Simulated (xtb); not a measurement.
**Single-point calculation, with input and output: C₂H₁₀B₂**

- system: C₂H₁₀B₂ (BMe2(k2-BH4))
- method: GFN2-xTB (xtb 6.7.1 later snapshot)

The geometry comes from this level: GFN2-xTB.

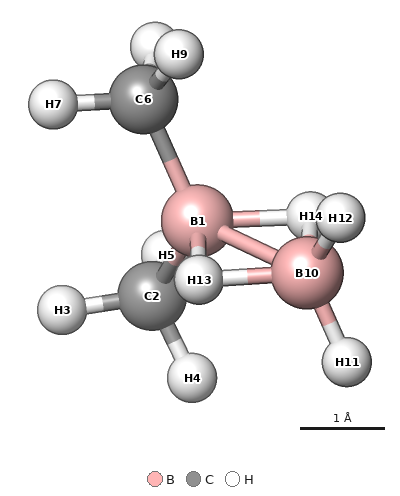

The structure (ball-and-stick view, seen at a tilt; atoms are numbered from 1 in the order of the input). Bond lengths as drawn: B–B 1.83 Å, B–C 1.60 Å, B–H 1.17 to 1.35 Å and C–H 1.09 Å.

Input (struc.tmol):
```
$coord
      0.060660208600     -0.049699797078      0.042046406273  b
     -0.392288246211     -0.952289685983      2.891451046029  c
     -0.389510348808     -3.004910202551      3.042591341476  h
     -2.174054317337     -0.288410001140      3.672777209516  h
      1.103486673214     -0.283610096784      4.138046678661  h
      2.591816071708     -0.956069138232     -1.339362288090  c
      2.714799447899     -3.008670757539     -1.419259908639  h
      4.270233021078     -0.321612489150     -0.329246982694  h
      2.747737374251     -0.263182157377     -3.269037222990  h
     -2.242084457823      1.940673140946     -1.581398410132  b
     -4.098438019088      2.605270921715     -0.562004549464  h
     -1.907527344720      2.603192222978     -3.672682723210  h
     -1.999254650809     -0.484676956444     -1.410775038339  h
     -0.285575411953      2.464013893900     -0.203164455659  h
$end
```

File xtb.inp:
```
$scc
   maxiterations=12
$end
```

Launched with:
```bash
xtb struc.tmol --gfn2 --scc --input xtb.inp --parallel 1 | tee run.log
```

What the program printed:
```
* xtb version 6.7.1
   ID    Z sym.   atoms
    1    5 b      1, 10
    2    6 c      2, 6
    3    1 h      3-5, 7-9, 11-14

           -------------------------------------------------
          |                Calculation Setup                |
           -------------------------------------------------

          program call               : xtb struc.tmol --gfn2 --scc --input xtb.inp --parallel 1
          coordinate file            : struc.tmol
          omp threads                :                     1

           -------------------------------------------------
          |                 G F N 2 - x T B                 |
           -------------------------------------------------

      * Hamiltonian:
        H0-scaling (s, p, d)           1.850000    2.230000    2.230000
        zeta-weighting                 0.500000
      * Dispersion:
        s8                             2.700000
        a1                             0.520000
        a2                             5.000000
        s9                             5.000000
      * Repulsion:
        kExp                           1.500000    1.000000
        rExp                           1.000000
      * Coulomb:
        alpha                          2.000000
        third order                    shell-resolved
        anisotropic                    true
        a3                             3.000000
        a5                             4.000000
        cn-shift                       1.200000
        cn-exp                         4.000000
        max-rad                        5.000000

          ...................................................
          :                      SETUP                      :
          :.................................................:
          :  # basis functions                  26          :
          :  # atomic orbitals                  26          :
          :  # shells                           18          :
          :  # electrons                        24          :
          :  max. iterations                    12          :
          :  Hamiltonian                  GFN2-xTB          :
          :  restarted?                      false          :
          :  GBSA solvation                  false          :
          :  PC potential                    false          :
          :  electronic temp.          300.0000000     K    :
          :  accuracy                    1.0000000          :
          :  -> integral cutoff          0.2500000E+02      :
          :  -> integral neglect         0.1000000E-07      :
          :  -> SCF convergence          0.1000000E-05 Eh   :
          :  -> wf. convergence          0.1000000E-03 e    :
          :  Broyden damping             0.4000000          :
          :  net charge                          0          :
          :  unpaired electrons                  0          :
          ...................................................

 iter      E             dE          RMSdq      gap      omega  full diag
   1    -11.5412681 -0.115413E+02  0.755E+00    7.92       0.0  T
   2    -11.9050798 -0.363812E+00  0.563E+00    4.86       1.0  T
   3    -11.9364306 -0.313508E-01  0.309E+00    5.58       1.0  T
   4    -11.9200378  0.163928E-01  0.224E+00    5.25       1.0  T
   5    -11.9765930 -0.565552E-01  0.514E-01    5.58       1.0  T
   6    -11.9789539 -0.236091E-02  0.216E-01    5.75       1.0  T
   7    -11.9791564 -0.202498E-03  0.809E-02    5.69       1.0  T
   8    -11.9792342 -0.778407E-04  0.146E-02    5.72       1.8  T
   9    -11.9792334  0.824600E-06  0.116E-02    5.71       2.3  T
  10    -11.9792358 -0.235639E-05  0.118E-03    5.71      22.7  T
  11    -11.9792358 -0.906975E-08  0.543E-04    5.71      49.2  T
  12    -11.9792358 -0.450271E-08  0.191E-04    5.71     140.3  T

   *** convergence criteria satisfied after 12 iterations ***

         #    Occupation            Energy/Eh            Energy/eV
      -------------------------------------------------------------
         1        2.0000           -0.5714764             -15.5507
       ...           ...                  ...                  ...
         6        2.0000           -0.4570933             -12.4381
         7        2.0000           -0.4528607             -12.3230
         8        2.0000           -0.4476412             -12.1809
         9        2.0000           -0.4169406             -11.3455
        10        2.0000           -0.4168033             -11.3418
        11        2.0000           -0.4064080             -11.0589
        12        2.0000           -0.4012393             -10.9183 (HOMO)
        13                         -0.1912541              -5.2043 (LUMO)
        14                          0.0993770               2.7042
        15                          0.1286869               3.5018
        16                          0.1655173               4.5040
        17                          0.2023891               5.5073
       ...                                ...                  ...
        26                          0.4917913              13.3823
      -------------------------------------------------------------
                  HL-Gap            0.2099853 Eh            5.7140 eV
             Fermi-level           -0.2962467 Eh           -8.0613 eV

 SCC (total)                   0 d,  0 h,  0 min,  0.004 sec
 SCC setup                      ...        0 min,  0.000 sec (  1.670%)
 Dispersion                     ...        0 min,  0.000 sec (  1.358%)
 classical contributions        ...        0 min,  0.000 sec (  0.293%)
 integral evaluation            ...        0 min,  0.000 sec ( 12.977%)
 iterations                     ...        0 min,  0.002 sec ( 50.291%)
 molecular gradient             ...        0 min,  0.001 sec ( 31.736%)
 printout                       ...        0 min,  0.000 sec (  1.351%)

         :::::::::::::::::::::::::::::::::::::::::::::::::::::
         ::                     SUMMARY                     ::
         :::::::::::::::::::::::::::::::::::::::::::::::::::::
         :: total energy             -11.817598688913 Eh    ::
         :: gradient norm              0.000757036175 Eh/a0 ::
         :: HOMO-LUMO gap              5.713989636520 eV    ::
         ::.................................................::
         :: SCC energy               -11.979224322159 Eh    ::
         :: -> isotropic ES            0.047760856593 Eh    ::
         :: -> anisotropic ES          0.006524112323 Eh    ::
         :: -> anisotropic XC          0.006832167765 Eh    ::
         :: -> dispersion             -0.006278591493 Eh    ::
         :: repulsion energy           0.161625633246 Eh    ::
         :: add. restraining           0.000000000000 Eh    ::
         :: total charge               0.000000000000 e     ::
         :::::::::::::::::::::::::::::::::::::::::::::::::::::

           -------------------------------------------------
          |                Property Printout                |
           -------------------------------------------------

    * Orbital Energies and Occupations

         #    Occupation            Energy/Eh            Energy/eV
      -------------------------------------------------------------
         1        2.0000           -0.5714764             -15.5507
         2        2.0000           -0.5626539             -15.3106
         3        2.0000           -0.5218503             -14.2003
         4        2.0000           -0.4707454             -12.8096
         5        2.0000           -0.4694422             -12.7742
         6        2.0000           -0.4570933             -12.4381
         7        2.0000           -0.4528607             -12.3230
         8        2.0000           -0.4476412             -12.1809
         9        2.0000           -0.4169406             -11.3455
        10        2.0000           -0.4168033             -11.3418
        11        2.0000           -0.4064080             -11.0589
        12        2.0000           -0.4012393             -10.9183 (HOMO)
        13                         -0.1912541              -5.2043 (LUMO)
        14                          0.0993770               2.7042
        15                          0.1286869               3.5018
        16                          0.1655173               4.5040
        17                          0.2023891               5.5073
        18                          0.2053980               5.5892
        19                          0.2220192               6.0414
        20                          0.2267927               6.1713
        21                          0.2548357               6.9344
        22                          0.2606482               7.0926
        23                          0.3238300               8.8119
       ...                                ...                  ...
        26                          0.4917913              13.3823
      -------------------------------------------------------------
                  HL-Gap            0.2099853 Eh            5.7140 eV
             Fermi-level           -0.2962467 Eh           -8.0613 eV

     #   Z          covCN         q      C6AA      α(0)
     1   5          4.134     0.203    19.323     7.083
     2   6          3.670    -0.187    24.452     7.088
     3   1          0.925     0.030     2.590     2.517
     4   1          0.925     0.022     2.701     2.570
     5   1          0.925     0.030     2.589     2.516
     6   6          3.670    -0.187    24.450     7.088
     7   1          0.925     0.030     2.589     2.516
     8   1          0.925     0.030     2.589     2.516
     9   1          0.925     0.022     2.702     2.571
    10   5          4.417     0.137    20.364     7.271
    11   1          0.937    -0.098     5.483     3.661
    12   1          0.938    -0.098     5.481     3.660
    13   1          1.576     0.033     2.528     2.482
    14   1          1.581     0.033     2.524     2.480

 Mol. C6AA /au·bohr⁶  :       1320.287079
 Mol. C8AA /au·bohr⁸  :      29005.560614
 Mol. α(0) /au        :         56.020539

Wiberg/Mayer (AO) data.
largest (>0.10) Wiberg bond orders for each atom

 ---------------------------------------------------------------------------
     #   Z sym  total        # sym  WBO       # sym  WBO       # sym  WBO
 ---------------------------------------------------------------------------
     1   5      3.523 --     6      1.007     2      1.007    10      0.507
                            14      0.475    13      0.471
     2   6      3.976 --     1      1.007     4      0.987     3      0.977
                             5      0.976
     3   1      0.999 --     2      0.977
     4   1      1.000 --     2      0.987
     5   1      0.999 --     2      0.976
     6   6      3.976 --     1      1.007     9      0.987     7      0.977
                             8      0.976
     7   1      0.999 --     6      0.977
     8   1      0.999 --     6      0.976
     9   1      1.000 --     6      0.987
    10   5      3.540 --    11      0.978    12      0.978    13      0.513
                            14      0.509     1      0.507
    11   1      0.990 --    10      0.978
    12   1      0.990 --    10      0.978
    13   1      0.999 --    10      0.513     1      0.471
    14   1      0.999 --    10      0.509     1      0.475
 ---------------------------------------------------------------------------

Topologies differ in total number of bonds
Writing topology from bond orders to xtbtopo.mol

molecular dipole:
                 x           y           z       tot (Debye)
 q only:        0.049      -0.041       0.034
   full:        0.180      -0.154       0.126       0.682
molecular quadrupole (traceless):
                xx          xy          yy          xz          yz          zz
 q only:       -0.461       1.614       1.028       0.151       1.138      -0.566
  q+dip:       -0.593       2.040       0.498      -0.961       1.444       0.095
   full:       -0.759       2.648       1.164      -0.493       1.871      -0.405

           -------------------------------------------------
          | TOTAL ENERGY              -11.817598688913 Eh   |
          | GRADIENT NORM               0.000757036175 Eh/α |
          | HOMO-LUMO GAP               5.713989636520 eV   |
           -------------------------------------------------

------------------------------------------------------------------------
------------------------------------------------------------------------
 total:
 *  cpu-time:     0 d,  0 h,  0 min,  0.011 sec
 * ratio c/w:     1.000 speedup
 SCF:
 *  cpu-time:     0 d,  0 h,  0 min,  0.004 sec
 * ratio c/w:     1.000 speedup
```

Standard error:
```
normal termination of xtb
```

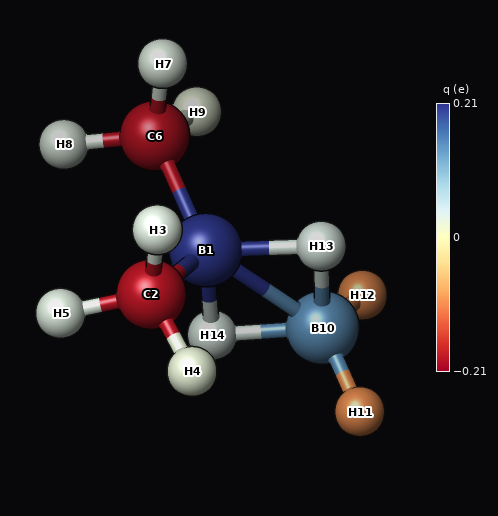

Mulliken charges, as the colour of each atom (ball-and-stick view, seen at a tilt; atoms are numbered from 1 in the order of the input). By element: B +0.14 to +0.20, C −0.19 and H −0.10 to +0.03 e.

Results in brief:

- outcome: converged
- electrons treated: 24
- total energy: −11.817599 hartree
- dispersion energy: −0.006279 hartree
- basis functions: 26
- HOMO: −10.92 eV
- LUMO: −5.20 eV
- dipole moment: 0.68 D
- hardware: 1 thread of Arm Neoverse V1, 24 GiB of memory available, shared host
- peak memory: 0.075 GiB

Notes:

Settings chosen away from the usual ones: method = gfn2-xtb; task = energy; x = {"max_iter": 12}.
